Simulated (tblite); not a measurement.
## C₅H₁₀OSi: saddle-point search

System: C₅H₁₀OSi.
Method: GFN2-xTB saddle search (eigenvector following) and harmonic vibrations, gas phase (tblite 0.8.0).

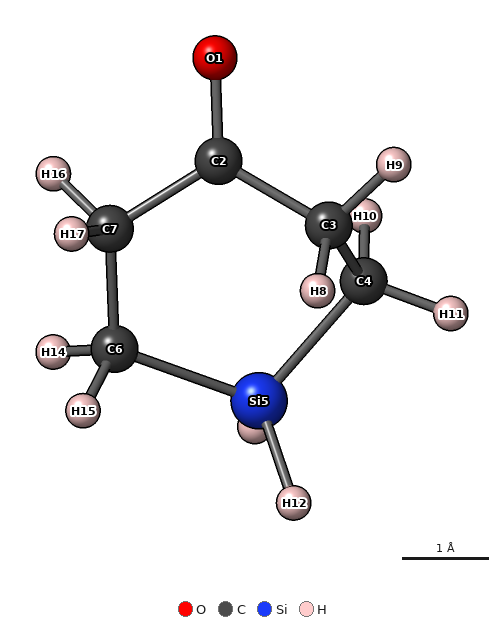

Fig. 1: The structure as given in the input (ball-and-stick view, seen at a tilt; atoms are numbered from 1 in the order of the input).

## The input
```
{"job": {"xc": "GFN2-xTB", "basis": "xTB", "kind": "saddle"}, "charge": 0, "multiplicity": 1}
O      2.594564     0.675460     0.364792
C      1.440049     0.329301     0.455424
C      1.031726    -1.110861     0.280861
C      0.225601    -1.243942    -1.014290
Si    -1.445890    -0.381129    -0.770210
C     -1.089639     1.119971     0.354473
C      0.369602     1.348359     0.786390
H      0.429088    -1.433737     1.131824
H      1.938612    -1.718118     0.236994
H      0.800124    -0.807134    -1.831939
H      0.093161    -2.298572    -1.253662
H     -2.351279    -1.302948    -0.068577
H     -2.034553     0.031226    -2.046461
H     -1.440139     2.020930    -0.150944
H     -1.709927     1.037420     1.246635
H      0.728511     2.304646     0.400006
H      0.420390     1.429128     1.878684
```

The first line tells a small driver script what to run in tblite; the rest is the geometry in Å.

Run as:
```bash
OMP_NUM_THREADS=1 python <driver script> task.json out
```

## The program's output
```
step      E/eV     max force
  0    -587.20415   0.0447
  1    -587.20864   0.1754
  2    -587.20566   0.0327
  3    -587.20823   0.0777
  4    -587.20642   0.0266
  5    -587.20785   0.0213
  6    -587.21024   0.0361
  7    -587.21255   0.0639
  8    -587.21470   0.0627
  9    -587.21728   0.1043
 10    -587.21946   0.0624
 11    -587.22144   0.1320
 12    -587.22042   0.0143
 13    -587.22145   0.0605
 14    -587.22085   0.0098
 15    -587.22145   0.0122
 16    -587.22194   0.0124
 17    -587.22243   0.0383
 18    -587.22217   0.0054
 19    -587.22242   0.0125
 20    -587.22261   0.0139
 21    -587.22272   0.0075
 22    -587.22276   0.0139
 23    -587.22276   0.0000
lowest wavenumbers (cm-1): -144.6 50.2 152.1 302.4 332.6 430.3
```

## Trajectory as extended XYZ (Å, eV, eV/Å), 12 frames, from step=0 to step=23
```
17
Properties=species:S:1:pos:R:3:forces:R:3 step=0 energy=-587.20415
O     2.5946    0.6755    0.3648   -0.0320  -0.0090  -0.0230
C     1.4400    0.3293    0.4554    0.0310   0.0220  -0.0070
C     1.0317   -1.1109    0.2809   -0.0010   0.0060   0.0080
C     0.2256   -1.2439   -1.0143   -0.0130  -0.0040  -0.0020
Si   -1.4459   -0.3811   -0.7702    0.0160   0.0110  -0.0220
C    -1.0896    1.1200    0.3545   -0.0030  -0.0080   0.0290
C     0.3696    1.3484    0.7864    0.0040   0.0120  -0.0100
H     0.4291   -1.4337    1.1318   -0.0020   0.0020   0.0170
H     1.9386   -1.7181    0.2370    0.0060  -0.0080   0.0090
H     0.8001   -0.8071   -1.8319   -0.0260  -0.0050  -0.0050
H     0.0932   -2.2986   -1.2537    0.0160  -0.0060   0.0050
H    -2.3513   -1.3029   -0.0686   -0.0080   0.0050  -0.0130
H    -2.0346    0.0312   -2.0465    0.0080   0.0020  -0.0110
H    -1.4401    2.0209   -0.1509    0.0310  -0.0110   0.0190
H    -1.7099    1.0374    1.2466   -0.0290  -0.0250   0.0230
H     0.7285    2.3046    0.4000    0.0280   0.0120  -0.0010
H     0.4204    1.4291    1.8787   -0.0280   0.0070  -0.0150
17
Properties=species:S:1:pos:R:3:forces:R:3 step=2 energy=-587.20566
O     2.5892    0.6848    0.3263    0.0190   0.0090  -0.0250
C     1.4395    0.3337    0.4443   -0.0100   0.0020  -0.0020
C     1.0329   -1.1085    0.2834   -0.0030   0.0000   0.0060
C     0.2253   -1.2480   -1.0106   -0.0060  -0.0030   0.0010
Si   -1.4443   -0.3809   -0.7710    0.0090   0.0070  -0.0110
C    -1.0883    1.1215    0.3531   -0.0030  -0.0030   0.0150
C     0.3691    1.3456    0.7948   -0.0050   0.0040  -0.0060
H     0.4312   -1.4260    1.1371   -0.0010   0.0020   0.0100
H     1.9396   -1.7164    0.2417    0.0030  -0.0030   0.0050
H     0.7970   -0.8132   -1.8312   -0.0100  -0.0070  -0.0040
H     0.0950   -2.3036   -1.2461    0.0050  -0.0070   0.0060
H    -2.3548   -1.2986   -0.0707   -0.0080   0.0040  -0.0100
H    -2.0285    0.0294   -2.0500    0.0090   0.0050  -0.0090
H    -1.4280    2.0225   -0.1588    0.0130  -0.0060   0.0130
H    -1.7175    1.0448    1.2401   -0.0120  -0.0150   0.0110
H     0.7294    2.3098    0.4294    0.0120   0.0110   0.0010
H     0.4130    1.4033    1.8883   -0.0120   0.0000   0.0000
17
Properties=species:S:1:pos:R:3:forces:R:3 step=4 energy=-587.20642
O     2.5863    0.6896    0.3046    0.0120   0.0090  -0.0220
C     1.4392    0.3358    0.4383   -0.0070   0.0010  -0.0020
C     1.0332   -1.1074    0.2852   -0.0010   0.0000   0.0040
C     0.2255   -1.2498   -1.0088   -0.0030  -0.0030   0.0020
Si   -1.4433   -0.3808   -0.7714    0.0050   0.0050  -0.0070
C    -1.0876    1.1223    0.3523   -0.0020  -0.0010   0.0090
C     0.3689    1.3442    0.7992   -0.0040   0.0030  -0.0020
H     0.4312   -1.4218    1.1399    0.0010   0.0030   0.0070
H     1.9396   -1.7160    0.2452    0.0020   0.0000   0.0040
H     0.7964   -0.8158   -1.8303   -0.0040  -0.0080  -0.0020
H     0.0962   -2.3059   -1.2428    0.0010  -0.0070   0.0070
H    -2.3560   -1.2968   -0.0717   -0.0070   0.0040  -0.0100
H    -2.0256    0.0286   -2.0517    0.0090   0.0060  -0.0080
H    -1.4220    2.0232   -0.1629    0.0050  -0.0040   0.0100
H    -1.7212    1.0486    1.2367   -0.0040  -0.0100   0.0060
H     0.7296    2.3124    0.4447    0.0040   0.0060   0.0040
H     0.4096    1.3896    1.8934   -0.0060  -0.0030   0.0000
17
Properties=species:S:1:pos:R:3:forces:R:3 step=6 energy=-587.21024
O     2.5749    0.7103    0.2331   -0.0340  -0.0050  -0.0110
C     1.4376    0.3460    0.4160    0.0210   0.0110  -0.0070
C     1.0373   -1.1017    0.2902    0.0030   0.0040   0.0000
C     0.2243   -1.2622   -0.9988    0.0000  -0.0040   0.0010
Si   -1.4381   -0.3753   -0.7784    0.0010   0.0010  -0.0040
C    -1.0874    1.1218    0.3558    0.0000  -0.0010   0.0020
C     0.3673    1.3411    0.8113    0.0060   0.0010   0.0050
H     0.4397   -1.4058    1.1516    0.0030   0.0050   0.0020
H     1.9448   -1.7088    0.2528    0.0010   0.0020   0.0020
H     0.7958   -0.8471   -1.8298   -0.0010  -0.0100   0.0030
H     0.0877   -2.3218   -1.2133   -0.0020  -0.0010   0.0090
H    -2.3724   -1.2827   -0.0960   -0.0030   0.0050  -0.0100
H    -1.9961    0.0445   -2.0664    0.0100   0.0050  -0.0020
H    -1.4179    2.0251   -0.1572   -0.0010   0.0000   0.0050
H    -1.7261    1.0439    1.2364    0.0000  -0.0050   0.0020
H     0.7230    2.3217    0.4861   -0.0030  -0.0020   0.0080
H     0.4058    1.3509    1.9065    0.0010  -0.0060  -0.0040
17
Properties=species:S:1:pos:R:3:forces:R:3 step=8 energy=-587.21470
O     2.5577    0.7357    0.1509   -0.0610  -0.0140  -0.0030
C     1.4345    0.3594    0.3887    0.0390   0.0180  -0.0060
C     1.0436   -1.0937    0.2952    0.0050   0.0060  -0.0030
C     0.2219   -1.2797   -0.9851    0.0010  -0.0050  -0.0020
Si   -1.4305   -0.3663   -0.7895   -0.0010  -0.0010  -0.0040
C    -1.0882    1.1192    0.3633    0.0000  -0.0010   0.0010
C     0.3653    1.3383    0.8238    0.0130   0.0020   0.0080
H     0.4536   -1.3855    1.1659    0.0030   0.0040   0.0000
H     1.9534   -1.6971    0.2598    0.0010   0.0020   0.0010
H     0.7953   -0.8948   -1.8294   -0.0050  -0.0110   0.0080
H     0.0718   -2.3433   -1.1693   -0.0010   0.0060   0.0090
H    -2.3965   -1.2617   -0.1358    0.0000   0.0070  -0.0100
H    -1.9508    0.0722   -2.0874    0.0090   0.0030   0.0020
H    -1.4215    2.0267   -0.1403   -0.0010   0.0000   0.0030
H    -1.7280    1.0288    1.2419    0.0010  -0.0030   0.0000
H     0.7122    2.3315    0.5286   -0.0040  -0.0080   0.0090
H     0.4063    1.3102    1.9187    0.0010  -0.0040  -0.0110
17
Properties=species:S:1:pos:R:3:forces:R:3 step=10 energy=-587.21946
O     2.5272    0.7740    0.0418   -0.0610  -0.0130  -0.0020
C     1.4284    0.3794    0.3510    0.0330   0.0170   0.0070
C     1.0563   -1.0811    0.2986    0.0000   0.0020  -0.0070
C     0.2160   -1.3068   -0.9634    0.0070  -0.0100  -0.0100
Si   -1.4193   -0.3526   -0.8051   -0.0040  -0.0070  -0.0080
C    -1.0899    1.1164    0.3733    0.0010  -0.0010   0.0000
C     0.3616    1.3333    0.8429    0.0200   0.0060   0.0140
H     0.4840   -1.3597    1.1850    0.0040   0.0040  -0.0060
H     1.9722   -1.6751    0.2599   -0.0020   0.0010  -0.0010
H     0.7888   -0.9713   -1.8297   -0.0140  -0.0140   0.0230
H     0.0440   -2.3754   -1.0981    0.0050   0.0280   0.0080
H    -2.4330   -1.2272   -0.1964    0.0080   0.0110  -0.0110
H    -1.8807    0.1134   -2.1166    0.0090  -0.0020   0.0110
H    -1.4254    2.0294   -0.1184    0.0000   0.0000   0.0000
H    -1.7323    1.0098    1.2481    0.0000   0.0000  -0.0010
H     0.6965    2.3430    0.5921   -0.0060  -0.0210   0.0080
H     0.4057    1.2505    1.9350    0.0000   0.0000  -0.0260
17
Properties=species:S:1:pos:R:3:forces:R:3 step=12 energy=-587.22042
O     2.5150    0.7813    0.0104    0.0050   0.0060  -0.0120
C     1.4254    0.3828    0.3427   -0.0060  -0.0020   0.0060
C     1.0581   -1.0790    0.3010   -0.0010  -0.0010   0.0000
C     0.2156   -1.3115   -0.9580    0.0010  -0.0020   0.0000
Si   -1.4157   -0.3494   -0.8086    0.0010   0.0000  -0.0010
C    -1.0901    1.1152    0.3764    0.0000   0.0000   0.0010
C     0.3612    1.3318    0.8475    0.0000   0.0010   0.0030
H     0.4881   -1.3544    1.1897    0.0020   0.0010   0.0000
H     1.9747   -1.6717    0.2626    0.0010   0.0010   0.0000
H     0.7889   -0.9854   -1.8266   -0.0020  -0.0050   0.0020
H     0.0397   -2.3796   -1.0838   -0.0010   0.0020   0.0040
H    -2.4387   -1.2198   -0.2116   -0.0020   0.0020  -0.0040
H    -1.8633    0.1229   -2.1218    0.0040   0.0020  -0.0010
H    -1.4264    2.0296   -0.1121    0.0000   0.0010   0.0010
H    -1.7328    1.0044    1.2505   -0.0010  -0.0010   0.0000
H     0.6938    2.3433    0.6039   -0.0010  -0.0020   0.0040
H     0.4065    1.2396    1.9379    0.0000  -0.0030  -0.0020
17
Properties=species:S:1:pos:R:3:forces:R:3 step=14 energy=-587.22085
O     2.5088    0.7858   -0.0073    0.0040   0.0040  -0.0080
C     1.4239    0.3850    0.3376   -0.0040  -0.0010   0.0010
C     1.0593   -1.0777    0.3023    0.0000   0.0000   0.0010
C     0.2152   -1.3146   -0.9548    0.0000  -0.0010   0.0020
Si   -1.4137   -0.3473   -0.8109    0.0010   0.0010   0.0000
C    -1.0902    1.1144    0.3784    0.0000   0.0000   0.0010
C     0.3610    1.3311    0.8500   -0.0010   0.0000   0.0010
H     0.4910   -1.3511    1.1926    0.0020   0.0010   0.0010
H     1.9765   -1.6694    0.2638    0.0010   0.0010   0.0000
H     0.7888   -0.9946   -1.8253    0.0000  -0.0040  -0.0010
H     0.0366   -2.3829   -1.0748   -0.0020  -0.0020   0.0040
H    -2.4429   -1.2151   -0.2209   -0.0030   0.0010  -0.0030
H    -1.8528    0.1289   -2.1254    0.0030   0.0020  -0.0020
H    -1.4275    2.0297   -0.1080    0.0000   0.0000   0.0010
H    -1.7329    1.0007    1.2520   -0.0010  -0.0010   0.0000
H     0.6920    2.3440    0.6109   -0.0010   0.0010   0.0030
H     0.4070    1.2331    1.9397    0.0000  -0.0030   0.0010
17
Properties=species:S:1:pos:R:3:forces:R:3 step=16 energy=-587.22194
O     2.4908    0.8021   -0.0554   -0.0120  -0.0030   0.0000
C     1.4198    0.3933    0.3220    0.0070   0.0040  -0.0030
C     1.0653   -1.0725    0.3036    0.0010   0.0010  -0.0010
C     0.2124   -1.3263   -0.9443    0.0000  -0.0020   0.0000
Si   -1.4081   -0.3409   -0.8179    0.0000   0.0000  -0.0010
C    -1.0911    1.1128    0.3834    0.0000   0.0000   0.0000
C     0.3594    1.3286    0.8583    0.0020   0.0000   0.0010
H     0.5059   -1.3415    1.2008    0.0020   0.0010   0.0000
H     1.9855   -1.6593    0.2621    0.0000   0.0010   0.0000
H     0.7850   -1.0289   -1.8235   -0.0020  -0.0030   0.0020
H     0.0239   -2.3953   -1.0419    0.0000   0.0010   0.0030
H    -2.4582   -1.1986   -0.2505    0.0000   0.0020  -0.0030
H    -1.8188    0.1480   -2.1372    0.0030   0.0010   0.0000
H    -1.4299    2.0305   -0.0971    0.0000   0.0000   0.0010
H    -1.7346    0.9911    1.2555    0.0000  -0.0010   0.0000
H     0.6855    2.3469    0.6361   -0.0010  -0.0010   0.0020
H     0.4071    1.2098    1.9458    0.0000  -0.0020  -0.0010
17
Properties=species:S:1:pos:R:3:forces:R:3 step=18 energy=-587.22217
O     2.4852    0.8068   -0.0687   -0.0050   0.0000  -0.0020
C     1.4185    0.3956    0.3177    0.0020   0.0020  -0.0020
C     1.0672   -1.0710    0.3038    0.0010   0.0010   0.0000
C     0.2115   -1.3295   -0.9413    0.0000  -0.0010   0.0000
Si   -1.4065   -0.3391   -0.8196    0.0000   0.0000  -0.0010
C    -1.0914    1.1125    0.3846    0.0000   0.0000   0.0000
C     0.3589    1.3277    0.8609    0.0010   0.0000   0.0010
H     0.5107   -1.3390    1.2030    0.0010   0.0010   0.0000
H     1.9884   -1.6562    0.2611    0.0010   0.0010   0.0000
H     0.7835   -1.0387   -1.8230   -0.0010  -0.0020   0.0010
H     0.0202   -2.3986   -1.0324   -0.0010   0.0000   0.0020
H    -2.4621   -1.1940   -0.2585   -0.0010   0.0010  -0.0020
H    -1.8093    0.1530   -2.1402    0.0020   0.0010   0.0000
H    -1.4300    2.0309   -0.0948    0.0000   0.0000   0.0010
H    -1.7354    0.9893    1.2560    0.0000   0.0000   0.0000
H     0.6838    2.3475    0.6439   -0.0010   0.0000   0.0020
H     0.4069    1.2027    1.9476    0.0000  -0.0010   0.0000
17
Properties=species:S:1:pos:R:3:forces:R:3 step=20 energy=-587.22261
O     2.4698    0.8200   -0.1048   -0.0130  -0.0040   0.0030
C     1.4149    0.4021    0.3058    0.0080   0.0040  -0.0030
C     1.0725   -1.0668    0.3040    0.0010   0.0010  -0.0010
C     0.2089   -1.3387   -0.9328    0.0000  -0.0010  -0.0010
Si   -1.4020   -0.3342   -0.8247    0.0000  -0.0010  -0.0010
C    -1.0921    1.1117    0.3879    0.0000   0.0000   0.0000
C     0.3574    1.3253    0.8679    0.0020   0.0000   0.0010
H     0.5243   -1.3321    1.2090    0.0010   0.0010  -0.0010
H     1.9964   -1.6475    0.2576    0.0000   0.0000   0.0000
H     0.7792   -1.0663   -1.8215   -0.0020  -0.0020   0.0030
H     0.0097   -2.4078   -1.0056    0.0000   0.0030   0.0010
H    -2.4735   -1.1807   -0.2811    0.0010   0.0020  -0.0020
H    -1.7826    0.1671   -2.1485    0.0020   0.0000   0.0010
H    -1.4305    2.0318   -0.0883    0.0000   0.0000   0.0000
H    -1.7376    0.9840    1.2575    0.0000   0.0000   0.0000
H     0.6789    2.3491    0.6653   -0.0010  -0.0020   0.0010
H     0.4061    1.1831    1.9523    0.0000   0.0000  -0.0020
17
Properties=species:S:1:pos:R:3:forces:R:3 step=23 energy=-587.22276
O     2.4529    0.8334   -0.1409    0.0000   0.0000   0.0000
C     1.4107    0.4087    0.2940    0.0000   0.0000   0.0000
C     1.0783   -1.0626    0.3037    0.0000   0.0000   0.0000
C     0.2061   -1.3480   -0.9239    0.0000   0.0000   0.0000
Si   -1.3974   -0.3293   -0.8297    0.0000   0.0000   0.0000
C    -1.0928    1.1111    0.3911    0.0000   0.0000   0.0000
C     0.3558    1.3226    0.8752    0.0000   0.0000   0.0000
H     0.5393   -1.3257    1.2148    0.0000   0.0000   0.0000
H     2.0051   -1.6382    0.2528    0.0000   0.0000   0.0000
H     0.7741   -1.0948   -1.8195    0.0000   0.0000   0.0000
H    -0.0012   -2.4167   -0.9776    0.0000   0.0000   0.0000
H    -2.4844   -1.1670   -0.3044    0.0000   0.0000   0.0000
H    -1.7550    0.1811   -2.1564    0.0000   0.0000   0.0000
H    -1.4305    2.0329   -0.0823    0.0000   0.0000   0.0000
H    -1.7401    0.9793    1.2587    0.0000   0.0000   0.0000
H     0.6741    2.3501    0.6873    0.0000   0.0000   0.0000
H     0.4050    1.1631    1.9569    0.0000   0.0000   0.0000
```

## Summary

- outcome: converged
- total energy: −587.2228 eV
- point group: C1
- hardware: 1 CPU thread, shared host
- wall time: 4.4 s
- peak memory: 0.19 GiB

Hardware used: one thread of Intel Xeon 6975P-C. The machine was shared with other jobs.
